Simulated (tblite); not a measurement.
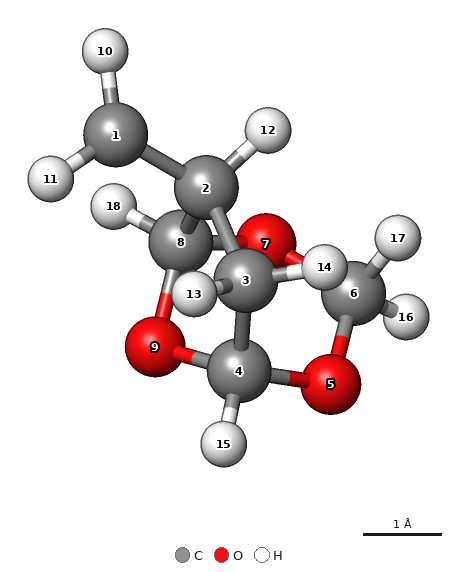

Starting structure of C6H9O3 (multiplicity 2). The picture is a ball-and-stick view, seen from a free direction.

Computed with GFN2-xTB geometry optimisation, gas phase (tblite 0.8.0).

```xyz
18

C    -2.2042    0.7061   -0.5240
C    -0.7440    0.6267   -0.2558
C    -0.4405    0.0945    1.1693
C     0.4322   -1.1120    0.8924
O     1.8139   -0.8033    0.8235
C     2.0751    0.1482   -0.2089
O     1.3390   -0.0424   -1.4072
C    -0.0043   -0.4067   -1.1261
O     0.0027   -1.6140   -0.3589
H    -2.5981    1.4908   -1.1657
H    -2.8779   -0.1110   -0.2598
H    -0.3218    1.6219   -0.3804
H    -1.3762   -0.2103    1.6829
H     0.0538    0.8449    1.7881
H     0.3000   -1.8806    1.6692
H     3.1404    0.0834   -0.4452
H     1.9178    1.1662    0.1796
H    -0.5167   -0.5961   -2.0847
```

**Where does the relaxation end?**

The largest move after the best rigid fit is that of H10, 0.16 Å. Largest moves by element: H 0.16 Å, O 0.06 Å, C 0.05 Å. Some distances before and after: C2–C8 1.540 → 1.589 Å, C8–O9 1.430 → 1.396 Å, C3–C4 1.515 → 1.543 Å, C1–C2 1.487 → 1.461 Å. Among the angles between lasting bonds that change: C8–C2–H12 111.3° → 106.8°, C3–C4–H15 111.0° → 115.0°, H16–C6–H17 105.7° → 109.2°. The energy falls by 0.158 eV in 49 geometry steps. The run took 0.25 s on 1 thread of Arm Neoverse V2 (shared host).

The structure at the end:

```xyz
18

C    -2.1977    0.7070   -0.5302
C    -0.7692    0.6610   -0.2269
C    -0.4427    0.1179    1.1798
C     0.4255   -1.1226    0.8844
O     1.7967   -0.8207    0.7905
C     2.0509    0.1535   -0.1851
O     1.3180   -0.0224   -1.3705
C    -0.0071   -0.4065   -1.1241
O    -0.0420   -1.5760   -0.3628
H    -2.5689    1.3773   -1.2800
H    -2.8530   -0.0532   -0.1525
H    -0.3047    1.6308   -0.4259
H    -1.3503   -0.1916    1.6945
H     0.0937    0.8318    1.8013
H     0.3435   -1.9279    1.6152
H     3.1079    0.0698   -0.4510
H     1.8572    1.1622    0.2278
H    -0.4667   -0.5840   -2.0961
```

After the run, drawn alike:

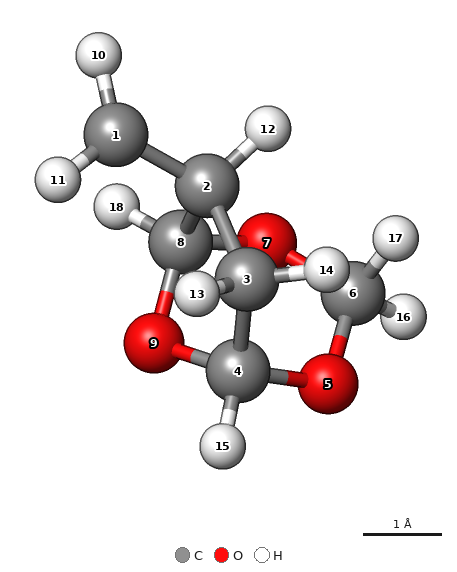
